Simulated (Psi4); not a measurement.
## Run report: C3H2F4, single-point calculation

System: C3H2F4, SMILES C=C(F)C(F)(F)F.
Method: MP2/6-311+G**, RHF (Psi4 1.11).

The geometry comes from this level: PBE0-D4/def2-TZVP.

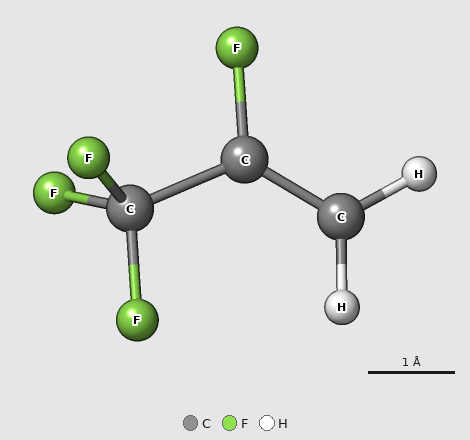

The structure (ball-and-stick view, seen at a tilt).

The input (c3h2f4.dat)
```
memory 1600 mb

molecule molecule1 {
  0 1
  C      0.141300    -0.942200     1.073600
  C     -0.034700    -0.525700    -0.161700
  F     -0.225800    -1.353100    -1.186000
  C     -0.050500     0.909300    -0.615200
  F     -1.218900     1.216800    -1.184200
  F      0.143300     1.739700     0.407600
  F      0.905600     1.134000    -1.519800
  H      0.136100    -1.999400     1.302000
  H      0.292200    -0.225700     1.866800
  symmetry c1
}

set basis 6-311+G**
set reference rhf
set puream true
set scf_type direct
set num_frozen_docc 7
set mp2_type conv

e_tot, wfn = energy("mp2", return_wfn=True)
```

Run on 1 thread of Intel Xeon @ 2.50GHz (Skylake/Cascade Lake), 189 GiB of memory available, shared host.

Command:
```bash
psi4 c3h2f4.dat c3h2f4.out -n 1
```

Log
```
Psi4 1.11 release

   => Loading Basis Set <=

    Name: 6-311+G**
    Role: ORBITAL
    Keyword: BASIS

         ---------------------------------------------------------
                                   SCF
                              RHF Reference
                        1 Threads,   1525 MiB Core
         ---------------------------------------------------------

  ==> Geometry <==

    Molecular point group: c1
    Full point group: C1

    Geometry (in Angstrom), charge = 0, multiplicity = 1:

       Center              X                  Y                   Z               Mass
    ------------   -----------------  -----------------  -----------------  -----------------
         C            0.197564871447    -1.319893148020     1.594663304830    12.000000000000
         C            0.021564871447    -0.903393148020     0.359363304830    12.000000000000
         F           -0.169535128553    -1.730793148020    -0.664936695170    18.998403162730
         C            0.005764871447     0.531606851980    -0.094136695170    12.000000000000
         F           -1.162635128553     0.839106851980    -0.663136695170    18.998403162730
         F            0.199564871447     1.362006851980     0.928663304830    18.998403162730
         F            0.961864871447     0.756306851980    -0.998736695170    18.998403162730
         H            0.192364871447    -2.377093148020     1.823063304830     1.007825032230
         H            0.348464871447    -0.603393148020     2.387863304830     1.007825032230

  Running in c1 symmetry.

  Rotational constants: A =      0.12456  B =      0.08273  C =      0.06714 [cm^-1]
  Rotational constants: A =   3734.16518  B =   2480.10655  C =   2012.71618 [MHz]
  Nuclear repulsion =  334.196036309598981

  Charge       = 0
  Multiplicity = 1
  Electrons    = 56
  Nalpha       = 28
  Nbeta        = 28

  ==> Algorithm <==

  SCF Algorithm Type is DIRECT.
  DIIS enabled.
  MOM disabled.
  Fractional occupation disabled.
  Guess Type is SAD.
  Energy threshold   = 1.00e-08
  Density threshold  = 1.00e-08
  Integral threshold = 1.00e-12

  ==> Primary Basis <==

  Basis Set: 6-311+G**
    Blend: 6-311+G**
    Number of shells: 78
    Number of basis functions: 166
    Number of Cartesian functions: 173
    Spherical Harmonics?: true
    Max angular momentum: 2

   => Loading Basis Set <=

    Name: (6-311+G** AUX)
    Role: JKFIT
    Keyword: DF_BASIS_SCF

  Starting with a DF guess...

  ==> Integral Setup <==

  DFHelper Memory: AOs need 0.164 GiB; user supplied 1.118 GiB.
  SCF_SUBTYPE=INCORE selected. In-core MEM_DF algorithm will be used.
  Using in-core AOs.

  ==> MemDFJK: Density-Fitted J/K Matrices <==

    J tasked:                   Yes
    K tasked:                   Yes
    wK tasked:                   No
    Memory [MiB]:              1144
    Algorithm:                 Core
    Schwarz Cutoff:           1E-12
    Mask sparsity (%):       4.7902
    Fitting Condition:        1E-10

   => Auxiliary Basis Set <=

  Basis Set: (6-311+G** AUX)
    Blend: HEAVY-AUG-CC-PVTZ-JKFIT
    Number of shells: 230
    Number of basis functions: 788
    Number of Cartesian functions: 987
    Spherical Harmonics?: true
    Max angular momentum: 4

  Minimum eigenvalue in the overlap matrix is 5.3910279572E-05.
  Reciprocal condition number of the overlap matrix is 5.5918095187E-06.
    Using symmetric orthogonalization.

  ==> Pre-Iterations <==

  SCF Guess: Superposition of Atomic Densities via on-the-fly atomic UHF (no occupation information).

   -------------------------
    Irrep   Nso     Nmo
   -------------------------
     A        166     166
   -------------------------
    Total     166     166
   -------------------------

  ==> Iterations <==

                           Total Energy        Delta E     RMS |[F,P]|

   @DF-RHF iter SAD:  -511.85875573493081   -5.11859e+02   0.00000e+00
   @DF-RHF iter   1:  -512.48684124355486   -6.28086e-01   3.72047e-03 DIIS/ADIIS
   @DF-RHF iter   2:  -512.60442279179199   -1.17582e-01   2.15443e-03 DIIS/ADIIS
   @DF-RHF iter   3:  -512.64542504704457   -4.10023e-02   3.21362e-04 DIIS/ADIIS
   @DF-RHF iter   4:  -512.64744418727457   -2.01914e-03   1.06994e-04 DIIS/ADIIS
   @DF-RHF iter   5:  -512.64765745467048   -2.13267e-04   2.65443e-05 DIIS
   @DF-RHF iter   6:  -512.64767867019748   -2.12155e-05   8.56863e-06 DIIS
   @DF-RHF iter   7:  -512.64768118544180   -2.51524e-06   3.70336e-06 DIIS
   @DF-RHF iter   8:  -512.64768153070725   -3.45265e-07   1.21669e-06 DIIS
   @DF-RHF iter   9:  -512.64768158997629   -5.92690e-08   3.15586e-07 DIIS
   @DF-RHF iter  10:  -512.64768159344021   -3.46392e-09   9.06229e-08 DIIS
   @DF-RHF iter  11:  -512.64768159370340   -2.63185e-10   2.57526e-08 DIIS
   @DF-RHF iter  12:  -512.64768159371738   -1.39835e-11   9.65740e-09 DIIS

  DF guess converged.

  ==> DirectJK: Integral-Direct J/K Matrices <==

    J tasked:                  Yes
    K tasked:                  Yes
    wK tasked:                  No
    Integrals threads:           1
    Screening Type:           CSAM
    Screening Cutoff:        1E-12
    Incremental Fock:           No

   @RHF iter  13:  -512.64778997718304   -5.12648e+02   1.09269e-06 DIIS
   @RHF iter  14:  -512.64778998878728   -1.16042e-08   2.58597e-07 DIIS
   @RHF iter  15:  -512.64778998949009   -7.02812e-10   1.20604e-07 DIIS
   @RHF iter  16:  -512.64778998963379   -1.43700e-10   2.58419e-08 DIIS
   @RHF iter  17:  -512.64778998964459   -1.08002e-11   8.24494e-09 DIIS
  Energy and wave function converged.

  ==> Post-Iterations <==

    Orbital Energies [Eh]
    ---------------------

    Doubly Occupied:

       1A    -26.362123     2A    -26.354476     3A    -26.354411
       4A    -26.344215     5A    -11.536221     6A    -11.370069
       7A    -11.276368     8A     -1.755998     9A     -1.669453
      10A     -1.657352    11A     -1.652266    12A     -1.122463
      13A     -1.004743    14A     -0.898819    15A     -0.847579
      16A     -0.844789    17A     -0.821072    18A     -0.740376
      19A     -0.733379    20A     -0.723570    21A     -0.713825
      22A     -0.698086    23A     -0.682695    24A     -0.677621
      25A     -0.663571    26A     -0.618995    27A     -0.580398
      28A     -0.425129

    Virtual:

      29A      0.064100    30A      0.086588    31A      0.090210
      32A      0.097011    33A      0.115058    34A      0.115262
      35A      0.124712    36A      0.152234    37A      0.160947
      38A      0.177238    39A      0.179410    40A      0.189331
      41A      0.209846    42A      0.268674    43A      0.277159
      44A      0.312978    45A      0.325017    46A      0.356596
      47A      0.363607    48A      0.395609    49A      0.397931
      50A      0.404602    51A      0.405636    52A      0.412231
      53A      0.418175    54A      0.436978    55A      0.441545
      56A      0.452966    57A      0.463574    58A      0.472938
      59A      0.487805    60A      0.501507    61A      0.523513
      62A      0.551479    63A      0.554881    64A      0.572229
      65A      0.596098    66A      0.654377    67A      0.701562
      68A      0.754950    69A      0.784497    70A      0.794889
      71A      0.836235    72A      0.838356    73A      0.877616
      74A      0.916888    75A      0.938349    76A      0.998122
      77A      1.049455    78A      1.106995    79A      1.195029
      80A      1.245576    81A      1.268337    82A      1.423722
      83A      1.505485    84A      1.545270    85A      1.593619
      86A      1.612396    87A      1.618287    88A      1.634670
      89A      1.651071    90A      1.660236    91A      1.687623
      92A      1.691253    93A      1.699410    94A      1.707689
      95A      1.721349    96A      1.741485    97A      1.800103
      98A      1.835840    99A      1.849961   100A      1.884230
     101A      1.952651   102A      2.054532   103A      2.087335
     104A      2.139596   105A      2.207466   106A      2.210131
     107A      2.224975   108A      2.248571   109A      2.311499
     110A      2.356702   111A      2.357665   112A      2.510695
     113A      2.558427   114A      2.590253   115A      2.832135
     116A      2.926018   117A      2.986918   118A      3.039433
     119A      3.173768   120A      3.244283   121A      3.310374
     122A      3.311912   123A      3.432178   124A      3.627708
     125A      3.896765   126A      4.108145   127A      4.126794
     128A      4.153555   129A      4.158826   130A      4.162929
     131A      4.184713   132A      4.190842   133A      4.197923
     134A      4.200600   135A      4.260962   136A      4.356912
     137A      4.359795   138A      4.385257   139A      4.423287
     140A      4.578249   141A      4.584866   142A      4.646981
     143A      4.678337   144A      5.116973   145A      5.329139
     146A      5.374873   147A      5.398288   148A      6.898875
     149A      6.913806   150A      6.943919   151A      6.952551
     152A      6.969705   153A      6.990546   154A      6.997255
     155A      7.060021   156A      7.084025   157A      7.329378
     158A      7.382227   159A      7.435516   160A     24.630145
     161A     24.764691   162A     25.406213   163A     68.711361
     164A     68.719201   165A     68.731933   166A     68.802213

    Final Occupation by Irrep:
              A
    DOCC [    28 ]
    NA   [    28 ]
    NB   [    28 ]

  @RHF Final Energy:  -512.64778998964459

   => Energetics <=

    Nuclear Repulsion Energy =            334.1960363095989806
    One-Electron Energy =               -1375.4275341913548800
    Two-Electron Energy =                 528.5837078921111925
    Total Energy =                       -512.6477899896445933

Computation Completed

Properties will be evaluated at   0.000000,   0.000000,   0.000000 [a0]

Properties computed using the SCF density matrix

 Multipole Moments:

 ------------------------------------------------------------------------------------
     Multipole            Electronic (a.u.)      Nuclear  (a.u.)        Total (a.u.)
 ------------------------------------------------------------------------------------

 L = 1.  Multiply by 2.5417464519 to convert [e a0] to [Debye]
 Dipole X            :         -0.5385049            0.6680802            0.1295752
 Dipole Y            :          3.4708294           -3.9512591           -0.4804297
 Dipole Z            :         -4.3179678            5.2665629            0.9485951
 Magnitude           :                                                    1.0711840

 ------------------------------------------------------------------------------------

	total time  =         66 seconds =       1.10 minutes
 MINTS: Wrapper to libmints.

   Calculation information:
      Number of threads:                 1
      Number of atoms:                   9
      Number of AO shells:              78
      Number of SO shells:              78
      Number of primitives:            145
      Number of atomic orbitals:       173
      Number of basis functions:       166

      Number of irreps:                  1
      Integral cutoff                 1.00e-12
      Number of functions per irrep: [ 166 ]

 OEINTS: Overlap, kinetic, potential, dipole, and quadrupole integrals
         stored in file 35.

      Computing two-electron integrals...done
      Computed 79377045 non-zero two-electron integrals.
        Stored in file 33.

  Module OCC Options:
  ----------------------------------------------------------------------------
  ACTIVE                        => (empty)
  BASIS_RELATIVISTIC            => (empty)
  BENCH                         => (empty)
  CACHELEVEL                    => (empty)
  CCL_ENERGY                    => (empty)
  CC_MAXITER                    => (empty)
  CC_TYPE                       => (empty)
  CEPA_OS_SCALE                 => (empty)
  CEPA_SOS_SCALE                => (empty)
  CEPA_SS_SCALE                 => (empty)
  CEPA_TYPE                     => (empty)
  CI_TYPE                       => (empty)
  CUBEPROP_BASIS_FUNCTIONS      => (empty)
  CUBEPROP_FILEPATH             => (empty)
  CUBEPROP_ISOCONTOUR_THRESHOLD => (empty)
  CUBEPROP_ORBITALS             => (empty)
  CUBEPROP_TASKS                => (empty)
  CUBIC_BASIS_TOLERANCE         => (empty)
  CUBIC_BLOCK_MAX_POINTS        => (empty)
  CUBIC_GRID_OVERAGE            => (empty)
  CUBIC_GRID_SPACING            => (empty)
  CUTOFF                        => (empty)
  DDX                           => (empty)
  DEBUG                         => (empty)
  DERTYPE                       => (empty)
  DF_BASIS_CC                   => (empty)
  DIE_IF_NOT_CONVERGED          => (empty)
  DIIS_MAX_VECS                 => (empty)
  DIIS_MIN_VECS                 => (empty)
  DKH_ORDER                     => (empty)
  DOCC                          => (empty)
  DO_DIIS                       => (empty)
  DO_LEVEL_SHIFT                => (empty)
  DO_SCS                        => (empty)
  DO_SOS                        => (empty)
  E3_SCALE                      => (empty)
  EA_POLES                      => (empty)
  EKT_EA                        => (empty)
  EKT_IP                        => (empty)
  EP_EA_POLES                   => (empty)
  EP_IP_POLES                   => (empty)
  EP_MAXITER                    => (empty)
  EXTERNAL_POTENTIAL_SYMMETRY   => (empty)
  E_CONVERGENCE                 => 1e-06           !
  FREEZE_CORE                   => (empty)
  FREEZE_CORE_POLICY            => (empty)
  FROZEN_DOCC                   => (empty)
  FROZEN_UOCC                   => (empty)
  INTEGRAL_PACKAGE              => (empty)
  IP_POLES                      => (empty)
  LEVEL_SHIFT                   => (empty)
  LITERAL_CFOUR                 => (empty)
  LS_THC_BASIS_TOLERANCE        => (empty)
  LS_THC_DF                     => (empty)
  LS_THC_PRUNING_SCHEME         => (empty)
  LS_THC_RADIAL_POINTS          => (empty)
  LS_THC_SPHERICAL_POINTS       => (empty)
  LS_THC_S_EPSILON              => (empty)
  LS_THC_WEIGHTS_TOLERANCE      => (empty)
  MAT_NUM_COLUMN_PRINT          => (empty)
  MAX_MOGRAD_CONVERGENCE        => (empty)
  MAX_RADIAL_MOMENT             => (empty)
  MBIS_D_CONVERGENCE            => (empty)
  MBIS_MAXITER                  => (empty)
  MBIS_PRUNING_SCHEME           => (empty)
  MBIS_RADIAL_POINTS            => (empty)
  MBIS_SPHERICAL_POINTS         => (empty)
  MOGRAD_DAMPING                => (empty)
  MOLDEN_WITH_VIRTUAL           => (empty)
  MO_MAXITER                    => (empty)
  MO_READ                       => (empty)
  MO_STEP_MAX                   => (empty)
  MO_WRITE                      => (empty)
  MP2_OS_SCALE                  => (empty)
  MP2_SOS_SCALE                 => (empty)
  MP2_SOS_SCALE2                => (empty)
  MP2_SS_SCALE                  => (empty)
  MP2_TYPE                      => CONV            !
  MP_TYPE                       => (empty)
  NAT_ORBS                      => (empty)
  NUM_FROZEN_DOCC               => 7               !
  NUM_FROZEN_UOCC               => (empty)
  NUM_GPUS                      => (empty)
  OCC_ORBS_PRINT                => (empty)
  OEPROP                        => (empty)
  OPT_METHOD                    => (empty)
  ORBITAL_OPTIMIZER_PACKAGE     => (empty)
  ORB_OPT                       => FALSE           !
  ORB_RESP_SOLVER               => (empty)
  ORTH_TYPE                     => (empty)
  OS_SCALE                      => (empty)
  PARENT_SYMMETRY               => (empty)
  PCG_BETA_TYPE                 => (empty)
  PCG_CONVERGENCE               => (empty)
  PCG_MAXITER                   => (empty)
  PCM                           => (empty)
  PE                            => (empty)
  PRINT                         => (empty)
  PRINT_NOONS                   => (empty)
  PROPERTIES                    => (empty)
  PROPERTIES_ORIGIN             => (empty)
  PUREAM                        => TRUE            !
  QC_MODULE                     => (empty)
  RAS1                          => (empty)
  RAS2                          => (empty)
  RAS3                          => (empty)
  RAS4                          => (empty)
  RELATIVISTIC                  => (empty)
  RELAXED                       => (empty)
  REMP_A                        => (empty)
  RESTRICTED_DOCC               => (empty)
  RESTRICTED_UOCC               => (empty)
  RMS_MOGRAD_CONVERGENCE        => (empty)
  R_CONVERGENCE                 => (empty)
  SCF_TYPE                      => DIRECT          !
  SCREENING                     => (empty)
  SCS_TYPE                      => (empty)
  SOCC                          => (empty)
  SOS_TYPE                      => (empty)
  SPIN_SCALE_TYPE               => NONE            !
  SS_SCALE                      => (empty)
  SYMMETRIZE                    => (empty)
  TPDM_ABCD_TYPE                => (empty)
  WFN                           => (empty)
  WFN_TYPE                      => OMP2            !
  WRITER_FILE_LABEL             => (empty)
  ZORA_BASIS_TOLERANCE          => (empty)
  ZORA_NR_DEBUG                 => (empty)
  ZORA_PRUNING_SCHEME           => (empty)
  ZORA_RADIAL_POINTS            => (empty)
  ZORA_SPHERICAL_POINTS         => (empty)

 ==============================================================================
 ==============================================================================
 ==============================================================================

                             MP2

 ==============================================================================
 ==============================================================================
 ==============================================================================

	MO spaces per irreps...

	IRREP   FC    OCC   VIR  FV
	==============================
	   A     7    21   138    0
	==============================

	Memory is   1600 MB
	Cost of iabc is    560 MB
	Cost of abcd is   2760 MB
	Switching to the incore algorithm for iabc..
	Switching to the out of core algorithm for abcd..

	Computing MP2 energy using SCF MOs (Canonical MP2)...
	==============================================================================
	Nuclear Repulsion Energy (a.u.)    :   334.19603630959898
	SCF Energy (a.u.)                  :  -512.64778998964459
	REF Energy (a.u.)                  :  -512.64778998964459
	Alpha-Alpha Contribution (a.u.)    :    -0.16618593759390
	Alpha-Beta Contribution (a.u.)     :    -0.89656850511282
	Beta-Beta Contribution (a.u.)      :    -0.16618593759390
	Scaled_SS Correlation Energy (a.u.):    -0.11079062506260
	Scaled_OS Correlation Energy (a.u.):    -1.07588220613539
	SCS-MP2 Total Energy (a.u.)        :  -513.83446282084265
	SOS-MP2 Total Energy (a.u.)        :  -513.72367219577995
	SCSN-MP2 Total Energy (a.u.)       :  -513.23276448997524
	SCS-MP2-VDW Total Energy (a.u.)    :  -513.96158361378286
	SOS-PI-MP2 Total Energy (a.u.)     :  -513.90298589680253
	MP2 Correlation Energy (a.u.)      :    -1.22894038030063
	MP2 Total Energy (a.u.)            :  -513.87673036994522
	==============================================================================

	total time  =         37 seconds =       0.62 minutes

    Psi4 run time: 0:02:07.47
```

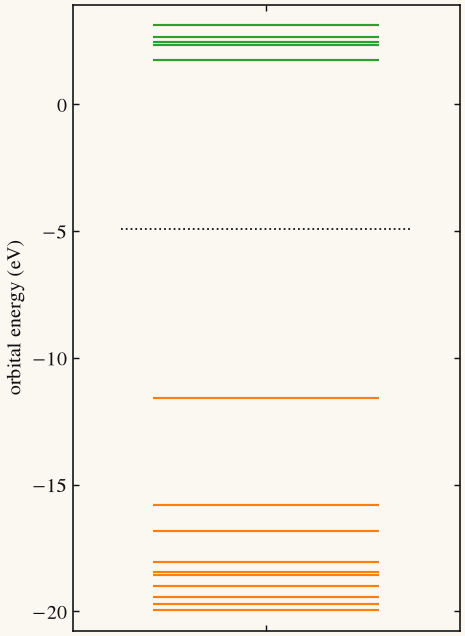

Orbital energies near the frontier (SCF reference); the dotted line parts filled from empty levels, and levels within 0.02 eV of each other stand side by side. Highest filled −11.57 eV, lowest empty 1.74 eV, 13.31 eV apart.

Summary

| quantity | value |
| --- | --- |
| outcome | converged |
| total energy | −513.876730 hartree |
| SCF energy | −512.647790 hartree |
| MP2 energy | −513.876730 hartree |
| correlation energy | −1.228940 hartree |
| basis functions | 166 |
| HOMO of the SCF reference | −11.57 eV |
| LUMO of the SCF reference | 1.74 eV |
| wall time | 2.2 min |
| peak memory | 1.7 GiB |
